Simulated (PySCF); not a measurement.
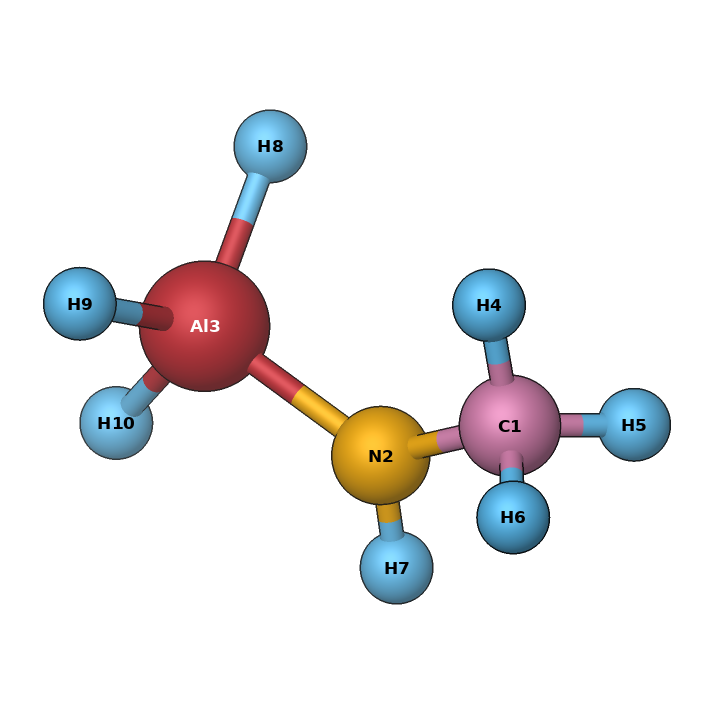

State: charge −1, singlet. Computed geometry: GFN2-xTB optimisation. No frequency run is at hand to confirm it as a minimum. Level of theory: delta-SCF UKS SCAN, pcX-2 on the ionised atom, pcseg-1 elsewhere, spin-free X2C (PySCF 2.14.0).

Give the core-electron binding energies (to vacuum; p and d levels without spin–orbit splitting) of C1 1s, N2 1s, Al3 1s, Al3 2p.

| atom | level | binding energy (eV) |
| --- | --- | --- |
| C1 | 1s | 286.9 |
| N2 | 1s | 398.4 |
| Al3 | 1s | 1559.6 |
| Al3 | 2p | 73.3 |

The geometry is semi-empirical. Around Al such bond lengths and angles can be off by a tenth of an ångström or more and by several degrees, and values that hang on the shape move with them.

The PySCF run behind this (10 atoms in its input) took 21 s (wall time) on one thread of Arm Neoverse N1, with a peak memory of 0.4 GiB. The host was shared, so the time is rough.
